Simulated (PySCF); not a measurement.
# One shape, several levels: AlCNCl2 (AlCl2(CN))

Wanted: a comparison of 6 runs (HF/STO-3G, HF/def2-SVP, B3LYP/6-31G*, B3LYP/def2-SVPD, PBE0/def2-TZVP) of AlCNCl2 (AlCl2(CN)). 

Program for the calculation: PySCF 2.14.0.

1 further run of the same task is left out (set aside as unsound or not needed).

## (1) The system as given

AlCNCl2: 5 atoms, total charge 0, spin state singlet. SMILES: `N#[C][Al]([Cl])[Cl]`. Geometry: a GFN2-xTB relaxation, a rough one for these elements and not checked as a minimum.

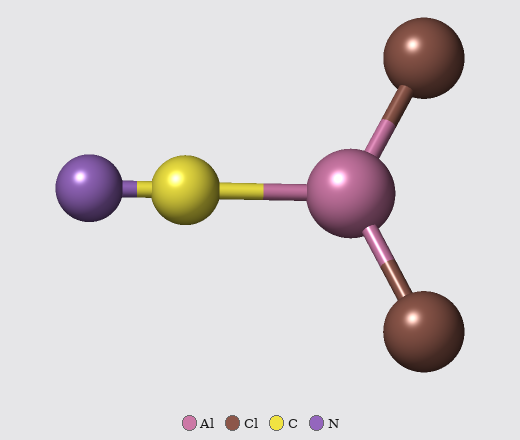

The structure, seen from a chosen angle (aluminium pink, chlorine brown, carbon yellow, nitrogen purple).

## (2) Energy and gradient at HF/STO-3G (run 1)

Contents of mol.xyz:

```xyz
5

Al     0.333570     0.579810     0.007900
Cl     2.345090     0.433060     0.055720
Cl    -0.803880     2.246160    -0.020940
C     -0.650450    -1.131930    -0.014350
N     -1.224330    -2.127090    -0.028330
```

Contents of run.py:

```python
import pyscf.grad
from pyscf import gto, scf

mol = gto.Mole()
mol.atom = 'mol.xyz'
mol.charge = 0
mol.verbose = 4
mol.basis = 'sto-3g'
mol.max_memory = 1860
mol.spin = 0
mol.build()

mf = scf.RHF(mol)
mf.conv_tol = 1e-10
mf.kernel()
if not mf.converged:
    mf = mf.newton().run(mf.mo_coeff, mf.mo_occ)

e_tot = mf.e_tot
print('Final energy', e_tot)
grad = mf.Gradients().kernel()
dip = mf.dip_moment()
pop, q = mf.mulliken_pop()
```

Launch:

```bash
$ OMP_NUM_THREADS=1 python run.py
```

Log:

```text
PySCF version 2.14.0

[INPUT] num. atoms = 5
[INPUT] num. electrons = 60
[INPUT] charge = 0
[INPUT] spin (= nelec alpha-beta = 2S) = 0
[INPUT] symmetry False subgroup None
[INPUT] Mole.unit = angstrom
[INPUT] Symbol           X                Y                Z      unit          X                Y                Z       unit  Magmom
[INPUT]  1 Al     0.333570000000   0.579810000000   0.007900000000 AA    0.630355943371   1.095682104284   0.014928836384 Bohr   0.0
[INPUT]  2 Cl     2.345090000000   0.433060000000   0.055720000000 AA    4.431577837456   0.818364795504   0.105295539661 Bohr   0.0
[INPUT]  3 Cl    -0.803880000000   2.246160000000  -0.020940000000 AA   -1.519113037015   4.244627231953  -0.039570865048 Bohr   0.0
[INPUT]  4 C     -0.650450000000  -1.131930000000  -0.014350000000 AA   -1.229172357723  -2.139037692179  -0.027117569888 Bohr   0.0
[INPUT]  5 N     -1.224330000000  -2.127090000000  -0.028330000000 AA   -2.313648386089  -4.019617542301  -0.053535941109 Bohr   0.0

[... 46 lines left out ...]
converged SCF energy = -1239.50980820651
Final energy -1239.5098082065092
[... 11 lines left out ...]
Dipole moment(X, Y, Z, Debye):  0.87022,  1.51290,  0.02275
[... 4 lines left out ...]
pop of  0 Al 2px          1.93755
pop of  0 Al 2py          1.93925
pop of  0 Al 2pz          1.93230
pop of  0 Al 3px          0.44360
pop of  0 Al 3py          0.47816
pop of  0 Al 3pz          0.21903
pop of  1 Cl 1s           1.99997
pop of  1 Cl 2s           1.99893
pop of  1 Cl 3s           1.98938
pop of  1 Cl 2px          1.99177
pop of  1 Cl 2py          1.99924
pop of  1 Cl 2pz          1.99893
pop of  1 Cl 3px          1.55236
pop of  1 Cl 3py          1.96050
pop of  1 Cl 3pz          1.93334
pop of  2 Cl 1s           1.99997
pop of  2 Cl 2s           1.99893
pop of  2 Cl 3s           1.98937
pop of  2 Cl 2px          1.99673
pop of  2 Cl 2py          1.99427
pop of  2 Cl 2pz          1.99894
pop of  2 Cl 3px          1.81996
pop of  2 Cl 3py          1.69265
pop of  2 Cl 3pz          1.93355
pop of  3 C 1s            1.99554
pop of  3 C 2s            1.28056
pop of  3 C 2px           0.96477
pop of  3 C 2py           0.99986
pop of  3 C 2pz           0.96834
pop of  4 N 1s            1.99755
pop of  4 N 2s            1.76935
pop of  4 N 2px           1.12827
pop of  4 N 2py           1.29480
pop of  4 N 2pz           1.01547
 ** Mulliken atomic charges  **
charge of    0Al =      1.26330
charge of    1Cl =     -0.42442
charge of    2Cl =     -0.42437
charge of    3C =     -0.20908
charge of    4N =     -0.20544
```

Run time: 1.3 s. Hardware: 1 thread of Arm Neoverse V2, shared host; peak memory 0.12 GiB.

## (3) Energy and forces at HF/def2-SVP (run 2)

Contents of run.py:

```python
import pyscf.grad
from pyscf import gto

mol = gto.M(
    atom='''
Al       0.333570       0.579810       0.007900
Cl       2.345090       0.433060       0.055720
Cl      -0.803880       2.246160      -0.020940
C       -0.650450      -1.131930      -0.014350
N       -1.224330      -2.127090      -0.028330
''',
    basis='def2-svp',
    max_memory=1860,
    charge=0,
    verbose=4,
)

mf = mol.RHF()
mf.conv_tol = 1e-10
mf.kernel()
if not mf.converged:
    mf = mf.newton().run(mf.mo_coeff, mf.mo_occ)

energy = mf.e_tot
print('E(%s) = %.9f' % ('HF', energy))
grad = mf.Gradients().kernel()
dip = mf.dip_moment()
pop, q = mf.mulliken_pop()
```

Launch:

```bash
$ OMP_NUM_THREADS=1 python run.py
```

Log:

```text
PySCF version 2.14.0

[INPUT] num. atoms = 5
[INPUT] num. electrons = 60
[INPUT] charge = 0
[INPUT] spin (= nelec alpha-beta = 2S) = 0
[INPUT] symmetry False subgroup None
[INPUT] Mole.unit = angstrom
[INPUT] Symbol           X                Y                Z      unit          X                Y                Z       unit  Magmom
[INPUT]  1 Al     0.333570000000   0.579810000000   0.007900000000 AA    0.630355943371   1.095682104284   0.014928836384 Bohr   0.0
[INPUT]  2 Cl     2.345090000000   0.433060000000   0.055720000000 AA    4.431577837456   0.818364795504   0.105295539661 Bohr   0.0
[INPUT]  3 Cl    -0.803880000000   2.246160000000  -0.020940000000 AA   -1.519113037015   4.244627231953  -0.039570865048 Bohr   0.0
[INPUT]  4 C     -0.650450000000  -1.131930000000  -0.014350000000 AA   -1.229172357723  -2.139037692179  -0.027117569888 Bohr   0.0
[INPUT]  5 N     -1.224330000000  -2.127090000000  -0.028330000000 AA   -2.313648386089  -4.019617542301  -0.053535941109 Bohr   0.0

[... 50 lines left out ...]
converged SCF energy = -1252.95526652411
[... 12 lines left out ...]
Dipole moment(X, Y, Z, Debye):  1.52831,  2.65550,  0.03721
[... 49 lines left out ...]
pop of  2 Cl 4pz          1.17591
pop of  2 Cl 3dxy         0.00728
pop of  2 Cl 3dyz         0.00267
pop of  2 Cl 3dz^2        0.00238
pop of  2 Cl 3dxz         0.00130
pop of  2 Cl 3dx2-y2      0.00389
pop of  3 C 1s            1.99079
pop of  3 C 2s            0.92368
pop of  3 C 3s            0.43563
pop of  3 C 2px           0.61210
pop of  3 C 2py           0.76168
pop of  3 C 2pz           0.54975
pop of  3 C 3px           0.34965
pop of  3 C 3py           0.28817
pop of  3 C 3pz           0.40378
pop of  3 C 3dxy          0.01134
pop of  3 C 3dyz          0.01074
pop of  3 C 3dz^2         0.00328
pop of  3 C 3dxz          0.00358
pop of  3 C 3dx2-y2       0.01427
pop of  4 N 1s            1.99140
pop of  4 N 2s            1.07122
pop of  4 N 3s            0.60681
pop of  4 N 2px           0.69460
pop of  4 N 2py           0.87469
pop of  4 N 2pz           0.57781
pop of  4 N 3px           0.42796
pop of  4 N 3py           0.40186
pop of  4 N 3pz           0.41810
pop of  4 N 3dxy          0.01024
pop of  4 N 3dyz          0.00926
pop of  4 N 3dz^2         0.00320
pop of  4 N 3dxz          0.00308
pop of  4 N 3dx2-y2       0.01163
 ** Mulliken atomic charges  **
charge of    0Al =      1.05438
charge of    1Cl =     -0.29697
charge of    2Cl =     -0.29711
charge of    3C =     -0.35844
charge of    4N =     -0.10186
```

It took 3.3 s on 1 thread of Arm Neoverse V2, shared host; peak memory 0.16 GiB.

Run 3 isn't shown in full; the table further down has it.

## (4) Energy and gradient at B3LYP/6-31G(d) (Cartesian functions) (run 4)

Contents of calc.py:

```python
import pyscf.grad
from pyscf import gto, dft

system = gto.M(
    atom=[
    ('Al', (0.333570, 0.579810, 0.007900)),
    ('Cl', (2.345090, 0.433060, 0.055720)),
    ('Cl', (-0.803880, 2.246160, -0.020940)),
    ('C', (-0.650450, -1.131930, -0.014350)),
    ('N', (-1.224330, -2.127090, -0.028330)),
],
    max_memory=1860,
    cart=True,
    charge=0,
    basis='6-31g*',
    spin=0,
    verbose=4,
)

mf = dft.RKS(system)
mf.xc = 'b3lyp'
mf.conv_tol = 1e-10
mf.grids.level = 5
mf.kernel()
if not mf.converged:
    mf = mf.newton().run(mf.mo_coeff, mf.mo_occ)

e_final = mf.e_tot
print('E = %.10f Eh' % e_final)
grad = mf.Gradients().kernel()
dip = mf.dip_moment()
pop, q = mf.mulliken_pop()
```

Launch:

```bash
$ OMP_NUM_THREADS=1 python calc.py
```

Log:

```text
PySCF version 2.14.0

[INPUT] num. atoms = 5
[INPUT] num. electrons = 60
[INPUT] charge = 0
[INPUT] spin (= nelec alpha-beta = 2S) = 0
[INPUT] symmetry False subgroup None
[INPUT] Mole.unit = angstrom
[INPUT] Cartesian GTO integrals (6d 10f)
[INPUT] Symbol           X                Y                Z      unit          X                Y                Z       unit  Magmom
[INPUT]  1 Al     0.333570000000   0.579810000000   0.007900000000 AA    0.630355943371   1.095682104284   0.014928836384 Bohr   0.0
[INPUT]  2 Cl     2.345090000000   0.433060000000   0.055720000000 AA    4.431577837456   0.818364795504   0.105295539661 Bohr   0.0
[INPUT]  3 Cl    -0.803880000000   2.246160000000  -0.020940000000 AA   -1.519113037015   4.244627231953  -0.039570865048 Bohr   0.0
[INPUT]  4 C     -0.650450000000  -1.131930000000  -0.014350000000 AA   -1.229172357723  -2.139037692179  -0.027117569888 Bohr   0.0
[INPUT]  5 N     -1.224330000000  -2.127090000000  -0.028330000000 AA   -2.313648386089  -4.019617542301  -0.053535941109 Bohr   0.0

[... 60 lines left out ...]
converged SCF energy = -1255.81643893757
[... 13 lines left out ...]
Dipole moment(X, Y, Z, Debye):  1.37545,  2.38936,  0.03349
[... 54 lines left out ...]
pop of  2 Cl 3dxz         0.00091
pop of  2 Cl 3dyy        -0.00527
pop of  2 Cl 3dyz         0.00184
pop of  2 Cl 3dzz        -0.01904
pop of  3  C 1s           1.99215
pop of  3  C 2s           0.73341
pop of  3  C 3s           0.59065
pop of  3  C 2px          0.62831
pop of  3  C 2py          0.75666
pop of  3  C 2pz          0.56637
pop of  3  C 3px          0.22361
pop of  3  C 3py          0.01804
pop of  3  C 3pz          0.35493
pop of  3  C 3dxx        -0.01202
pop of  3  C 3dxy         0.00858
pop of  3  C 3dxz         0.00226
pop of  3  C 3dyy         0.00707
pop of  3  C 3dyz         0.00676
pop of  3  C 3dzz        -0.02074
pop of  4  N 1s           1.99288
pop of  4  N 2s           0.85179
pop of  4  N 3s           1.08860
pop of  4  N 2px          0.73041
pop of  4  N 2py          0.89609
pop of  4  N 2pz          0.62851
pop of  4  N 3px          0.39597
pop of  4  N 3py          0.39008
pop of  4  N 3pz          0.38103
pop of  4  N 3dxx        -0.01643
pop of  4  N 3dxy         0.01092
pop of  4  N 3dxz         0.00331
pop of  4  N 3dyy        -0.01150
pop of  4  N 3dyz         0.00996
pop of  4  N 3dzz        -0.01966
 ** Mulliken atomic charges  **
charge of    0Al =      0.46922
charge of    1Cl =     -0.14050
charge of    2Cl =     -0.14070
charge of    3C =      0.14395
charge of    4N =     -0.33197
```

It took 23 s on 1 thread of Arm Neoverse V2, shared host; peak memory 0.85 GiB.

Run 5 isn't shown in full; the table further down has it.

## (5) Energy and gradient at PBE0/def2-TZVP (run 6)

Contents of run.py:

```python
from pyscf import gto, dft

mol = gto.M(
    atom='''
Al   0.333570   0.579810   0.007900
Cl   2.345090   0.433060   0.055720
Cl  -0.803880   2.246160  -0.020940
C   -0.650450  -1.131930  -0.014350
N   -1.224330  -2.127090  -0.028330
''',
    max_memory=1860,
    basis='def2-tzvp',
    verbose=4,
    spin=0,
)

mf = dft.RKS(mol, xc='pbe0')
mf.conv_tol = 1e-10
mf.grids.level = 5
mf.kernel()
if not mf.converged:
    mf = mf.newton().run(mf.mo_coeff, mf.mo_occ)

e_tot = mf.e_tot
print('E = %.10f Eh' % e_tot)
grad = mf.nuc_grad_method().kernel()
mf.analyze()
```

Launch:

```bash
$ OMP_NUM_THREADS=1 python run.py
```

Log:

```text
PySCF version 2.14.0

[INPUT] num. atoms = 5
[INPUT] num. electrons = 60
[INPUT] charge = 0
[INPUT] spin (= nelec alpha-beta = 2S) = 0
[INPUT] symmetry False subgroup None
[INPUT] Mole.unit = angstrom
[INPUT] Symbol           X                Y                Z      unit          X                Y                Z       unit  Magmom
[INPUT]  1 Al     0.333570000000   0.579810000000   0.007900000000 AA    0.630355943371   1.095682104284   0.014928836384 Bohr   0.0
[INPUT]  2 Cl     2.345090000000   0.433060000000   0.055720000000 AA    4.431577837456   0.818364795504   0.105295539661 Bohr   0.0
[INPUT]  3 Cl    -0.803880000000   2.246160000000  -0.020940000000 AA   -1.519113037015   4.244627231953  -0.039570865048 Bohr   0.0
[INPUT]  4 C     -0.650450000000  -1.131930000000  -0.014350000000 AA   -1.229172357723  -2.139037692179  -0.027117569888 Bohr   0.0
[INPUT]  5 N     -1.224330000000  -2.127090000000  -0.028330000000 AA   -2.313648386089  -4.019617542301  -0.053535941109 Bohr   0.0

[... 76 lines left out ...]
One-electron Energy =                -2279.377772069542971
[... 17 lines left out ...]
MO #13  energy= -7.28544671632162  occ= 2
[... 15 lines left out ...]
MO #29  energy= -0.371934933795485 occ= 2
[... 15 lines left out ...]
MO #45  energy= 0.229226149416985  occ= 0
[... 15 lines left out ...]
MO #61  energy= 0.508957230318468  occ= 0
[... 15 lines left out ...]
MO #77  energy= 0.833489402038238  occ= 0
[... 15 lines left out ...]
MO #93  energy= 1.47128429135257   occ= 0
[... 15 lines left out ...]
MO #109 energy= 1.96631699042399   occ= 0
[... 15 lines left out ...]
MO #125 energy= 2.35842737133621   occ= 0
[... 15 lines left out ...]
MO #141 energy= 3.03254693840665   occ= 0
[... 15 lines left out ...]
MO #157 energy= 5.48326285989786   occ= 0
[... 15 lines left out ...]
MO #173 energy= 32.0891984138452   occ= 0
[... 142 lines left out ...]
pop of  3 C 4f+2          0.00011
pop of  3 C 4f+3          0.00199
pop of  4 N 1s            1.99993
pop of  4 N 2s            1.55961
pop of  4 N 3s            0.01588
pop of  4 N 4s            0.00025
pop of  4 N 5s            0.00011
pop of  4 N 2px           1.15988
pop of  4 N 2py           1.38442
pop of  4 N 2pz           1.01536
pop of  4 N 3px           0.00053
pop of  4 N 3py           0.00143
pop of  4 N 3pz           0.00008
pop of  4 N 4px           0.00021
pop of  4 N 4py           0.00056
pop of  4 N 4pz           0.00003
pop of  4 N 3dxy          0.00656
pop of  4 N 3dyz          0.00205
pop of  4 N 3dz^2         0.00261
pop of  4 N 3dxz          0.00068
pop of  4 N 3dx2-y2       0.00409
pop of  4 N 4dxy          0.00020
pop of  4 N 4dyz          0.00001
pop of  4 N 4dz^2         0.00009
pop of  4 N 4dxz          0.00000
pop of  4 N 4dx2-y2       0.00008
pop of  4 N 4f-3          0.00009
pop of  4 N 4f-2          0.00003
pop of  4 N 4f-1          0.00030
pop of  4 N 4f+0          0.00003
pop of  4 N 4f+1          0.00010
pop of  4 N 4f+2          0.00001
pop of  4 N 4f+3          0.00067
 ** Mulliken atomic charges  **
charge of    0Al =      0.87742
charge of    1Cl =     -0.26801
charge of    2Cl =     -0.26803
charge of    3C =     -0.18553
charge of    4N =     -0.15585
Dipole moment(X, Y, Z, Debye):  1.57444,  2.73522,  0.03797
```

Run time: 76 s. Hardware: 1 thread of Arm Neoverse V2, shared host; peak memory 2.3 GiB.

## (6) All runs side by side

```tsv
run	level	integration grid	Cartesian functions	energy (Eh)	dipole moment (D)	HOMO energy (eV)	LUMO energy (eV)	wall time
1	HF/STO-3G	–	no	-1239.509808	1.75	-11.27	5.55	1.3 s
2	HF/def2-SVP	–	no	-1252.955267	3.06	-13.02	1.03	3.3 s
3	B3LYP/6-31G* (spherical functions)	5	no	-1255.805661	2.76	-9.46	-2.29	23 s
4	B3LYP/6-31G* (Cartesian functions)	5	yes	-1255.816439	2.76	-9.46	-2.29	23 s
5	B3LYP/def2-SVPD	5	no	-1255.450250	3.09	-9.70	-2.42	33 s
6	PBE0/def2-TZVP	5	no	-1255.368690	3.16	-9.91	-2.12	76 s
```

## (7) What came out

| quantity | value |
| --- | --- |
| run 6: total energy | -1255.36869 Eh |
| run 6: dipole moment | 3.16 D |
| run 6: HOMO energy | -9.91 eV |
| run 6: LUMO energy | -2.12 eV |
| run 6: HOMO–LUMO gap | 7.79 eV |
| run 6: largest force on an atom | 1.852 eV/Å |

In words: The dipole moment (its size) runs from 1.75 D (HF/STO-3G) to 3.16 D (PBE0/def2-TZVP). The two ends differ in method and basis. The HOMO–LUMO gap runs from 7.17 eV (B3LYP/6-31G*) to 16.81 eV (HF/STO-3G). Totals of different functionals can't be ranked against each other. In run 1 the basis is minimal, so the values are rough. All runs together took 2.7 min, the longest 76 s.
